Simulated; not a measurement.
# Ta3Se: one candidate structure, part 2 of 3

Where does Ta3Se go from the start given, anti-AlF3 type (R-3c, No. 167)?

DFT PBE, scalar-relativistic, plane waves, PAW.

## 3. Rough relaxation on the coarse mesh

input.yaml reads:

```yaml
crystal:
  lattice:
    - [3.0568537514, 1.7648753362, 5.1443297509]
    - [-3.0568537514, 1.7648753362, 5.1443297509]
    - [0.0, -3.5297506724, 5.1443297509]
  atoms:
    - { symbol: Ta, position: [0.1775, 0.3225, 0.75] }
    - { symbol: Ta, position: [0.75, 0.1775, 0.3225] }
    - { symbol: Ta, position: [0.3225, 0.75, 0.1775] }
    - { symbol: Ta, position: [0.8225, 0.6775, 0.25] }
    - { symbol: Ta, position: [0.25, 0.8225, 0.6775] }
    - { symbol: Ta, position: [0.6775, 0.25, 0.8225] }
    - { symbol: Se, position: [0.5, 0.5, 0.5] }
    - { symbol: Se, position: [0.0, 0.0, 0.0] }
basis:
  ecutwfc: 420
kpoints:
  mp_grid: { grid: [3, 3, 3] }
hamiltonian:
  xc: pbe
scf:
  occupations: { method: gaussian, width: 0.1 }
  lower_state_search: "off"
output:
  forces: true
  stress: true
  eigenvalues: true
relax:
  adjacent_minimum: "off"
  f_tol: 0.04
  max_steps: 70
  cell: { stress_tol: 0.4 }
```

Log:

```text
Warning: RAYON_NUM_THREADS=1 ignored (pool sized by the plan → 1); use --threads N
Engine: dft, aarch64-unknown-linux-gnu
Pseudopotentials: kind: paw
Pseudopotential: Ta, paw, valence charge 13, recommended cutoff 420 eV (normal), Ta.paw
Pseudopotential: Se, paw, valence charge 16, recommended cutoff 420 eV (normal), Se.paw
Functional definition: PBE
  parameter kappa = 0.804
  parameter beta = 0.06672455060314922
  exchange = pbe_x(kappa = kappa, mu = beta*pi^2/3)
  correlation = pbe_c(beta = beta)
Crystal: 8 atoms, lattice volume = 166.521 Å³
Basis set: ecut = 420 eV, 3251 PW (Γ), exchange–correlation on 90×90×90 points (8 copies of the dense FFT grid, shifted against one another)
Bands: 66, of which v1, the nominal top of the filled ones, is band 55 counted from 1 (54 counted from 0)
Symmetry: 12 space group operations
Space group: R-3c (ITA 167), of the structure as read, at distance tolerance 5.5e-5 Å
k-points: 6 of 27
Non-local potential: Ta, projectors of the file, l = 0: 3, l = 1: 2, l = 2: 2, l = 3: 1
Non-local potential: Se, projectors of the file, l = 0: 2, l = 1: 2, l = 2: 3, l = 3: 1
PAW form: soft (Blöchl's): semilocal exchange-correlation on the pseudo side does not see the compensation charge
PAW one-centre angular grid: Ta, 590 points (default); XC on 64 Gauss nodes
PAW one-centre angular grid: Se, 590 points (default); XC on 64 Gauss nodes
Initial density: superposition of atomic densities (neutral atoms: chi_scale 0, normalization atom), corrected by the library's trained network
Initial wavefunctions: pseudopotential atomic-orbital guess
Functional: x = pbe(κ = 0.804, μ = 0.2195149727645171), c = pbe(β = 0.06672455060314922)
SCF iter   1: F=—  HF=-70515.814007 eV  |F-HF|=—  |Δ(HF+E_count)|=         —  Δρ=7.09e-3  dr2=1.13e-1  ethr=1.77e-3  ⟨swp⟩=7.0  Hψ=1465  notcnv=0
preconditioner: auto → Kerker (q_TF=auto, 2.546 Å⁻¹)  [metal: Δε(μ)=0.034 eV  Ē_g=6.270 eV  σ=0.100 eV  W_gap=0.19  n_scr=58 (ndim 8)  ℏωp=18.6 eV  f_vac=0.005  D(μ)=5.49/eV (n_scr^D=50)]
SCF iter   2: F=—  HF=-70515.801717 eV  |F-HF|=—  |Δ(HF+E_count)|=   1.23e-2  Δρ=4.46e-3  dr2=4.97e-2  ethr=1.02e-4  ⟨swp⟩=1.3  Hψ=458  notcnv=0
SCF iter   3: F=—  HF=-70515.789587 eV  |F-HF|=—  |Δ(HF+E_count)|=   1.21e-2  Δρ=6.99e-4  dr2=8.98e-4  ethr=4.52e-5  ⟨swp⟩=2.0  Hψ=491  notcnv=0
SCF iter   4: F=—  HF=-70515.789574 eV  |F-HF|=—  |Δ(HF+E_count)|=   1.28e-5  Δρ=2.11e-4  dr2=4.46e-5  ethr=8.16e-7  ⟨swp⟩=2.0  Hψ=686  notcnv=0
SCF iter   5: F=—  HF=-70515.789722 eV  |F-HF|=—  |Δ(HF+E_count)|=   1.48e-4  Δρ=6.17e-5  dr2=7.74e-6  ethr=4.06e-8  ⟨swp⟩=2.0  Hψ=689  notcnv=0
SCF iter   6: F=—  HF=-70515.789716 eV  |F-HF|=—  |Δ(HF+E_count)|=   5.77e-6  Δρ=2.81e-5  dr2=9.98e-7  ethr=7.04e-9  ⟨swp⟩=2.0  Hψ=681  notcnv=0
SCF iter   7: F=-70515.789717 eV  HF=-70515.789717 eV  |F-HF|=1.88e-8  |Δ(HF+E_count)|=   4.45e-7  Δρ=4.39e-6  dr2=2.78e-8  ethr=9.09e-11  ⟨swp⟩=8.7  Hψ=1946  notcnv=0
SCF 1 converged in 7 iterations: F = -70515.789717 eV  dr2 = 2.78e-8
relax step   1: F+E_penalty+E_count = -70515.78971690 eV  Δ(F+E_penalty+E_count) = +0.000e0 eV  max|allowed force component| = 3.320e0 eV/Å  Δτ_max = 0.0000 Å  P = +34.242 GPa  Ω = 166.521 Å³  (7 SCF iters, dr2 threshold 1.00e-7 eV, accepted)
Crystal: 8 atoms, lattice volume = 190.416 Å³
Basis set: ecut = 420 eV, 3737 PW (Γ), exchange–correlation on 90×90×90 points (8 copies of the dense FFT grid, shifted against one another)
Initial density: handed on by an earlier stage of this run
Initial wavefunctions: those handed on with the density
iter 1 solved again at ethr=6.78e-4 eV; its pass at ethr=3.10e-3 eV (dr2=7.46e-1 eV) is discarded
SCF iter   1: F=—  HF=-70520.991160 eV  |F-HF|=—  |Δ(HF+E_count)|=         —  Δρ=2.01e-2  dr2=7.44e-1  ethr=6.78e-4  ⟨swp⟩=1.0  Hψ=2405  notcnv=0
preconditioner: auto → Kerker (q_TF=auto, 2.490 Å⁻¹)  [metal: Δε(μ)=0.122 eV  Ē_g=5.614 eV  σ=0.100 eV  W_gap=0.48  n_scr=58 (ndim 8)  ℏωp=17.4 eV  f_vac=0.003  D(μ)=6.70/eV (n_scr^D=58)]
SCF iter   2: F=—  HF=-70520.886883 eV  |F-HF|=—  |Δ(HF+E_count)|=   1.04e-1  Δρ=1.15e-2  dr2=2.86e-1  ethr=6.76e-4  ⟨swp⟩=2.2  Hψ=488  notcnv=0
SCF iter   3: F=—  HF=-70520.840172 eV  |F-HF|=—  |Δ(HF+E_count)|=   4.67e-2  Δρ=2.15e-3  dr2=2.10e-2  ethr=2.60e-4  ⟨swp⟩=2.2  Hψ=757  notcnv=0
SCF iter   4: F=—  HF=-70520.826314 eV  |F-HF|=—  |Δ(HF+E_count)|=   1.39e-2  Δρ=1.36e-3  dr2=4.71e-3  ethr=1.91e-5  ⟨swp⟩=2.0  Hψ=732  notcnv=0
SCF iter   5: F=—  HF=-70520.825666 eV  |F-HF|=—  |Δ(HF+E_count)|=   6.48e-4  Δρ=2.88e-4  dr2=3.21e-4  ethr=4.28e-6  ⟨swp⟩=2.0  Hψ=689  notcnv=0
SCF iter   6: F=—  HF=-70520.825701 eV  |F-HF|=—  |Δ(HF+E_count)|=   3.51e-5  Δρ=1.12e-4  dr2=5.31e-5  ethr=2.92e-7  ⟨swp⟩=2.0  Hψ=697  notcnv=0
SCF iter   7: F=—  HF=-70520.825703 eV  |F-HF|=—  |Δ(HF+E_count)|=   2.40e-6  Δρ=3.18e-5  dr2=2.83e-6  ethr=4.83e-8  ⟨swp⟩=2.0  Hψ=550  notcnv=0
SCF iter   8: F=-70520.825703 eV  HF=-70520.825703 eV  |F-HF|=7.14e-8  |Δ(HF+E_count)|=   1.38e-7  Δρ=7.05e-6  dr2=1.09e-7  ethr=7.27e-10  ⟨swp⟩=10.7  Hψ=2084  notcnv=0
SCF 2 converged in 8 iterations: F = -70520.825703 eV  dr2 = 1.09e-7
relax step   2: F+E_penalty+E_count = -70520.82570341 eV  Δ(F+E_penalty+E_count) = -5.036e0 eV  max|allowed force component| = 1.644e0 eV/Å  Δτ_max = 0.1925 Å  P = -1.932 GPa  Ω = 190.416 Å³  energy of the carried Pulay correction = -8.266e-3 eV  (8 SCF iters, dr2 threshold 8.00e-7 eV, accepted)
Crystal: 8 atoms, lattice volume = 183.087 Å³
Basis set: ecut = 420 eV, 3581 PW (Γ), exchange–correlation on 90×90×90 points (8 copies of the dense FFT grid, shifted against one another)
iter 1 solved again at ethr=3.95e-4 eV; its pass at ethr=3.10e-3 eV (dr2=4.35e-1 eV) is discarded
SCF iter   1: F=—  HF=-70522.993683 eV  |F-HF|=—  |Δ(HF+E_count)|=         —  Δρ=1.76e-2  dr2=4.36e-1  ethr=3.95e-4  ⟨swp⟩=1.0  Hψ=2319  notcnv=0
preconditioner: auto → Kerker (q_TF=auto, 2.506 Å⁻¹)  [metal: Δε(μ)=0.008 eV  Ē_g=5.644 eV  σ=0.100 eV  W_gap=0.04  n_scr=58 (ndim 8)  ℏωp=17.8 eV  f_vac=0.000  D(μ)=13.30/eV (n_scr^D=156)]
SCF iter   2: F=—  HF=-70522.933219 eV  |F-HF|=—  |Δ(HF+E_count)|=   6.05e-2  Δρ=9.72e-3  dr2=1.46e-1  ethr=3.95e-4  ⟨swp⟩=1.2  Hψ=397  notcnv=0
SCF iter   3: F=—  HF=-70522.909539 eV  |F-HF|=—  |Δ(HF+E_count)|=   2.37e-2  Δρ=1.42e-3  dr2=6.42e-3  ethr=1.33e-4  ⟨swp⟩=2.0  Hψ=748  notcnv=0
SCF iter   4: F=—  HF=-70522.906431 eV  |F-HF|=—  |Δ(HF+E_count)|=   3.11e-3  Δρ=8.61e-4  dr2=1.30e-3  ethr=5.84e-6  ⟨swp⟩=2.0  Hψ=737  notcnv=0
SCF iter   5: F=—  HF=-70522.906352 eV  |F-HF|=—  |Δ(HF+E_count)|=   7.97e-5  Δρ=1.49e-4  dr2=4.37e-5  ethr=1.18e-6  ⟨swp⟩=3.0  Hψ=691  notcnv=0
SCF iter   6: F=—  HF=-70522.906488 eV  |F-HF|=—  |Δ(HF+E_count)|=   1.37e-4  Δρ=3.54e-5  dr2=2.93e-6  ethr=3.97e-8  ⟨swp⟩=2.0  Hψ=688  notcnv=0
SCF iter   7: F=-70522.906489 eV  HF=-70522.906489 eV  |F-HF|=2.53e-8  |Δ(HF+E_count)|=   4.57e-7  Δρ=8.54e-6  dr2=1.97e-7  ethr=7.27e-10  ⟨swp⟩=10.7  Hψ=1938  notcnv=0
SCF 3 converged in 7 iterations: F = -70522.906489 eV  dr2 = 1.97e-7
relax step   3: F+E_penalty+E_count = -70522.90648886 eV  Δ(F+E_penalty+E_count) = -2.081e0 eV  max|allowed force component| = 1.421e0 eV/Å  Δτ_max = 0.1917 Å  P = -6.060 GPa  Ω = 183.087 Å³  energy of the carried Pulay correction = -5.850e-3 eV  (7 SCF iters, dr2 threshold 8.00e-7 eV, accepted)
[... from here on, the SCF cycles and remarks between the steps are left out ...]
relax step   4: F+E_penalty+E_count = -70525.15370079 eV  Δ(F+E_penalty+E_count) = -2.247e0 eV  max|allowed force component| = 1.611e0 eV/Å  Δτ_max = 0.1912 Å  P = -6.363 GPa  Ω = 171.180 Å³  energy of the carried Pulay correction = -1.703e-3 eV  (7 SCF iters, dr2 threshold 8.00e-7 eV, accepted)
relax step   5: F+E_penalty+E_count = -70527.68947377 eV  Δ(F+E_penalty+E_count) = -2.536e0 eV  max|allowed force component| = 1.849e0 eV/Å  Δτ_max = 0.1919 Å  P = -3.811 GPa  Ω = 160.048 Å³  energy of the carried Pulay correction = +2.447e-3 eV  (7 SCF iters, dr2 threshold 8.00e-7 eV, accepted)
relax step   6: F+E_penalty+E_count = -70529.38092630 eV  Δ(F+E_penalty+E_count) = -1.691e0 eV  max|allowed force component| = 2.525e-1 eV/Å  Δτ_max = 0.1947 Å  P = +5.118 GPa  Ω = 150.965 Å³  energy of the carried Pulay correction = +6.049e-3 eV  (7 SCF iters, dr2 threshold 8.00e-7 eV, accepted)
relax step   7: F+E_penalty+E_count = -70529.43159052 eV  Δ(F+E_penalty+E_count) = -5.066e-2 eV  max|allowed force component| = 9.266e-2 eV/Å  Δτ_max = 0.0141 Å  P = +3.358 GPa  Ω = 152.484 Å³  energy of the carried Pulay correction = +5.432e-3 eV  (5 SCF iters, dr2 threshold 8.00e-7 eV, accepted)
relax step   8: F+E_penalty+E_count = -70529.46675002 eV  Δ(F+E_penalty+E_count) = -3.516e-2 eV  max|allowed force component| = 7.008e-2 eV/Å  Δτ_max = 0.0000 Å  P = -0.439 GPa  Ω = 156.322 Å³  energy of the carried Pulay correction = +3.900e-3 eV  (6 SCF iters, dr2 threshold 8.00e-7 eV, accepted)
relax step   9: F+E_penalty+E_count = -70529.46832824 eV  Δ(F+E_penalty+E_count) = -1.578e-3 eV  max|allowed force component| = 5.645e-2 eV/Å  Δτ_max = 0.0074 Å  P = +0.131 GPa  Ω = 155.861 Å³  energy of the carried Pulay correction = +4.082e-3 eV  (5 SCF iters, dr2 threshold 7.76e-7 eV, accepted)
relax step  10: F+E_penalty+E_count = -70529.46884973 eV  Δ(F+E_penalty+E_count) = -5.215e-4 eV  max|allowed force component| = 1.624e-3 eV/Å  Δτ_max = 0.0022 Å  P = -0.007 GPa  Ω = 155.908 Å³  energy of the carried Pulay correction = +4.064e-3 eV  (5 SCF iters, dr2 threshold 1.99e-7 eV, accepted)
Initial wavefunctions: pseudopotential atomic-orbital guess (no wavefunctions were taken with the density)
iter 1 solved again at ethr=2.07e-8 eV; its pass at ethr=3.10e-3 eV (dr2=2.28e-5 eV) is discarded
SCF iter   1: F=—  HF=-70529.466652 eV  |F-HF|=—  |Δ(HF+E_count)|=         —  Δρ=8.62e-5  dr2=1.35e-6  ethr=2.07e-8  ⟨swp⟩=3.7  Hψ=2663  notcnv=0
preconditioner: auto → Kerker (q_TF=auto, 2.574 Å⁻¹)  [metal: Δε(μ)=0.038 eV  Ē_g=5.930 eV  σ=0.100 eV  W_gap=0.21  n_scr=58 (ndim 8)  ℏωp=19.3 eV  f_vac=0.000  D(μ)=9.45/eV (n_scr^D=112)]
SCF iter   2: F=—  HF=-70529.466789 eV  |F-HF|=—  |Δ(HF+E_count)|=   1.37e-4  Δρ=4.58e-5  dr2=4.29e-7  ethr=1.23e-9  ⟨swp⟩=2.7  Hψ=631  notcnv=0
SCF iter   3: F=—  HF=-70529.466789 eV  |F-HF|=—  |Δ(HF+E_count)|=   5.10e-7  Δρ=7.88e-6  dr2=1.45e-8  ethr=3.90e-10  ⟨swp⟩=2.8  Hψ=766  notcnv=0
SCF iter   4: F=-70529.466789 eV  HF=-70529.466789 eV  |F-HF|=6.69e-10  |Δ(HF+E_count)|=   1.21e-8  Δρ=1.36e-6  dr2=1.58e-9  ethr=4.65e-12  ⟨swp⟩=5.7  Hψ=1546  notcnv=0
SCF 11 converged in 4 iterations: F = -70529.466789 eV  dr2 = 1.58e-9
relax step  11: F+E_penalty+E_count = -70529.46678926 eV  Δ(F+E_penalty+E_count) = +2.060e-3 eV  max|allowed force component| = 1.694e-3 eV/Å  Δτ_max = 0.0000 Å  P = -0.044 GPa  Ω = 155.908 Å³  stress off target by 5.40e-2 GPa  SCF on the basis re-selected at this cell (its energy is not comparable with the rows above)  (4 SCF iters)
basis re-selected at this cell: Δ(F+E_penalty+E_count) = +2.060e-3 eV, ΔP = -0.037 GPa vs the last step (what re-selecting the basis moved, of the pressure what is left beyond the Pulay correction that the steps carried, after the strain that the cell walked since its last selection, with what the two solves' SCF thresholds leave and, on support functions, any second-order correction that the steps lacked; it is no measure of the basis error at this ecutwfc). This SCF's stress stands 5.40e-2 GPa from its target on what of the cell is left free (relax.cell.stress_tol is 4.00e-1 GPa) and its largest allowed force component is 1.69e-3 eV/Å (relax.f_tol is 4.00e-2 eV/Å): within both
SCF converged after 4 iterations
Free energy (F): -70529.466789 eV
Harris-Foulkes:  -70529.466789 eV  (|F-HF|=6.69e-10)
Internal energy: -70529.419553 eV  (E = F + TS)
E sigma→0 (E₀):  -70529.443171 eV
Entropy (-TS):   -0.047236 eV (-5.904 meV/atom)
Fermi energy:    16.620578 eV
--- Per-component energies (eV) ---
  E_band       = -1410.614964
  E_kinetic    = 2431.353569
  E_local      = -8315.312157  (includes V_loc(G=0)·N_el)
  E_nonlocal   = -1102.106541
  E_hartree    = 3617.314860
  E_xc         = -1517.863449
  E_vxc        = -1419.298934  (∫ρ·V_xc dr)
  E_paw        = -54202.447622  (= ΣΔE_a)
  E_vpaw       = -239.881485  (= ΣTr[D̂ρ^β])
  E_aug_tail   = -0.000213  (compensation charges beyond the density's cutoff)
  E_ewald      = -11440.358000
  E_smearing   = -0.047236  (= −TS)
  E_closure    = 0.000000  (closes the sum)
  Σ components = -70529.466789   (vs F -70529.466789, Δ=0.00e0)
--- Forces (eV/Å), atoms counted from 1 ---
  atom   1  Ta     0.00169420    -0.00000000    -0.00000000
  atom   2  Ta    -0.00084710     0.00146722     0.00000000
  atom   3  Ta    -0.00084710    -0.00146722    -0.00000000
  atom   4  Ta    -0.00169420     0.00000000     0.00000000
  atom   5  Ta     0.00084710    -0.00146722    -0.00000000
  atom   6  Ta     0.00084710     0.00146722     0.00000000
  atom   7  Se    -0.00000000    -0.00000000     0.00000000
  atom   8  Se    -0.00000000     0.00000000     0.00000000
  max |Σ_I F_I| component: 1.04e-17 eV/Å
--- Stress (GPa, compression-positive) ---
       -0.039076       0.000000       0.000000
        0.000000      -0.039076      -0.000000
        0.000000       0.000000      -0.053960
  P = ⅓ Tr σ = -0.0440 GPa (-0.440 kbar)
--- Band table (eV; the first three rows and the last of 6) ---
  k-point 0: bands = ["-51.5121", "-51.4759", "-51.4516", "-51.4516", "-51.4353", "-51.4353", "-32.8134", "-32.8134", "-32.8120", "-32.8120", "-32.7889", "-32.7889", "-32.7886", "-32.7886", "-32.7835", "-32.7833", "-18.3377", "-18.3237", "-18.3237", "-18.2937", "-18.2635", "-18.2417", "-18.2417", "-18.0447", "-18.0447", "-18.0358", "-17.9917", "-17.7445", "-17.7445", "-17.6695", "-17.6695", "-17.6381", "-17.6315", "-17.6315", "0.8702", "1.5676", "9.8058", "9.9973", "9.9973", "10.5828", "10.5828", "11.3442", "11.5100", "13.5858", "13.5858", "14.0572", "14.7588", "14.7588", "14.8113", "15.1258", "15.1258", "15.5068", "15.8506", "16.1571", "16.1571", "16.5909", "16.5909", "16.9324", "17.4269", "17.9610", "18.2957", "18.2993", "18.2993", "18.8052", "19.2614", "19.2614"]
  k-point 1: bands = ["-51.5042", "-51.4869", "-51.4483", "-51.4463", "-51.4387", "-51.4376", "-32.8130", "-32.8130", "-32.8123", "-32.8123", "-32.7888", "-32.7888", "-32.7887", "-32.7887", "-32.7835", "-32.7834", "-18.3455", "-18.3438", "-18.2997", "-18.2684", "-18.2514", "-18.2248", "-18.2036", "-18.1088", "-18.0028", "-17.9957", "-17.9517", "-17.8074", "-17.7458", "-17.7099", "-17.6829", "-17.6797", "-17.6302", "-17.6292", "1.0985", "1.4272", "9.5089", "9.8618", "10.1890", "10.2094", "10.3667", "10.9930", "12.8691", "13.3282", "13.9882", "14.1854", "14.5624", "14.5749", "14.8188", "14.8538", "15.0244", "15.2683", "15.4295", "15.6392", "16.4638", "16.7234", "17.2548", "17.4277", "17.5625", "17.9054", "18.3272", "18.4217", "18.7474", "18.7748", "19.4059", "19.4989"]
  k-point 2: bands = ["-51.5031", "-51.4851", "-51.4523", "-51.4437", "-51.4431", "-51.4348", "-32.8134", "-32.8127", "-32.8127", "-32.8120", "-32.7889", "-32.7888", "-32.7887", "-32.7887", "-32.7835", "-32.7834", "-18.3426", "-18.3102", "-18.3040", "-18.2746", "-18.2339", "-18.2247", "-18.1888", "-18.0662", "-18.0607", "-17.9593", "-17.9482", "-17.8133", "-17.8023", "-17.7213", "-17.6874", "-17.6633", "-17.6558", "-17.6312", "1.1297", "1.4352", "9.0441", "9.5959", "10.0943", "10.7074", "10.9372", "11.0069", "13.1462", "13.4496", "13.7839", "13.8152", "14.1512", "14.5109", "14.7896", "15.0330", "15.1472", "15.3721", "15.6078", "15.9345", "16.4784", "16.7192", "17.1019", "17.2332", "17.3652", "17.7869", "18.1378", "18.3129", "18.8469", "19.1030", "19.3465", "19.4525"]
  k-point 5: bands = ["-51.4941", "-51.4940", "-51.4495", "-51.4465", "-51.4399", "-51.4381", "-32.8130", "-32.8130", "-32.8124", "-32.8123", "-32.7888", "-32.7888", "-32.7887", "-32.7887", "-32.7834", "-32.7834", "-18.3433", "-18.3009", "-18.2830", "-18.2566", "-18.2496", "-18.2357", "-18.1288", "-18.1166", "-18.0031", "-17.9638", "-17.9358", "-17.8368", "-17.7932", "-17.7810", "-17.6791", "-17.6710", "-17.6659", "-17.6504", "1.2862", "1.3089", "9.1748", "9.5831", "9.8950", "10.5829", "10.6505", "11.0838", "13.7512", "13.7729", "13.9191", "14.1930", "14.2316", "14.3953", "14.4232", "14.5702", "15.4305", "15.5151", "15.6583", "15.8731", "16.6294", "16.6859", "17.1002", "17.1956", "17.5229", "17.6621", "18.1636", "18.1661", "18.6371", "18.6665", "18.8766", "19.0561"]
--- Relaxed structure (10 steps of the walk, 10 accepted, 1 SCFs on fresh bases) ---
  F+E_penalty+E_count = -70529.46678926 eV   max|allowed force component| = 1.694e-3 eV/Å   (the final SCF, on the basis selected at the relaxed cell)
  cell:  # Å, volume = 155.9077 Å³
    - [3.0143374062158217, 1.7403285129070627, 4.953282838322517]
    - [-3.0143374062158217, 1.7403285129070627, 4.953282838322517]
    - [-3.242047375173904e-33, -3.4806570258141254, 4.953282838322517]
  atoms:
    - { symbol: Ta, position: [0.016986278254401577, 0.48301372174559876, 0.7500000000000002] }
    - { symbol: Ta, position: [0.7500000000000003, 0.016986278254401466, 0.48301372174559876] }
    - { symbol: Ta, position: [0.48301372174559876, 0.7500000000000003, 0.016986278254401466] }
    - { symbol: Ta, position: [0.9830137217455988, 0.5169862782544016, 0.2500000000000001] }
    - { symbol: Ta, position: [0.24999999999999994, 0.9830137217455988, 0.5169862782544015] }
    - { symbol: Ta, position: [0.5169862782544015, 0.2499999999999999, 0.9830137217455988] }
    - { symbol: Se, position: [0.5000000000000002, 0.5000000000000002, 0.5000000000000002] }
    - { symbol: Se, position: [-1.461679608655567e-18, 1.4821570167049899e-18, -2.047740804942465e-20] }
```

Wall time 47 s (1 thread of an Arm CPU, shared host); peak memory 0.45 GiB.

The steps of the relaxation:

```
step  E - E(step 1) (eV/cell)  largest force component (eV/Å)  pressure (GPa)  volume (Å³)
   1                   0.0000                          3.3205           34.24       166.52
   2                  -5.0360                          1.6438           -1.93       190.42
   3                  -7.1168                          1.4214           -6.06       183.09
   4                  -9.3640                          1.6111           -6.36       171.18
   5                 -11.8998                          1.8489           -3.81       160.05
   6                 -13.5912                          0.2525            5.12       150.96
   7                 -13.6419                          0.0927            3.36       152.48
   8                 -13.6770                          0.0701           -0.44       156.32
   9                 -13.6786                          0.0564            0.13       155.86
  10                 -13.6791                          0.0016           -0.01       155.91
  11                 -13.6771                          0.0017           -0.04       155.91
```

Step 1 is the start. Step 11 repeats the geometry before it on a plane-wave basis chosen anew for that cell, so its energy need not be comparable with the rows above.

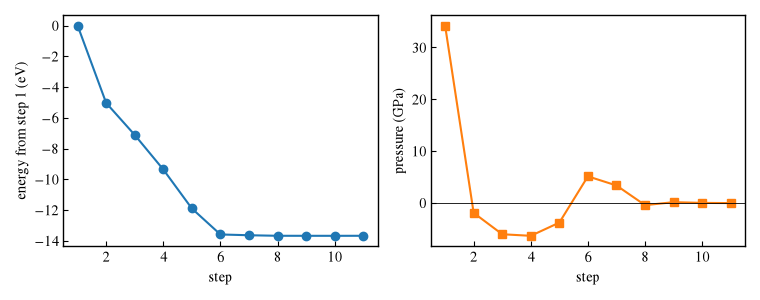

Energy and pressure along the relaxation.

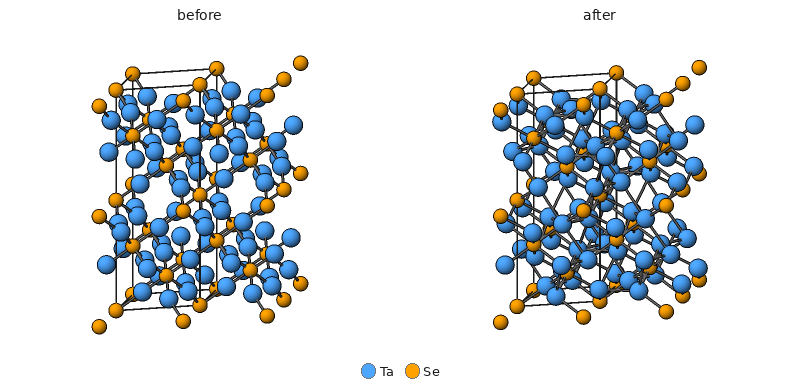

The structure before (left) and after (right) the relaxation, drawn at the same scale.

Lengths and angles in the start's conventional setting:

|  | before | after | change |
| --- | --- | --- | --- |
| a (Å) | 6.114 | 6.029 | -1.4 % |
| b (Å) | 6.114 | 6.029 | -1.4 % |
| c (Å) | 15.433 | 14.860 | -3.7 % |
| volume (Å³/atom) | 20.82 | 19.49 | -6.4 % |
| shortest distance (Å) | 2.228 | 2.556 | +14.7 % |
| space group (0.01 Å) | R-3c | R-3c | same |

Forces and stress were held to the start's 12 operations: a distortion of lower symmetry was not tested.

[end of part 2 of 3]
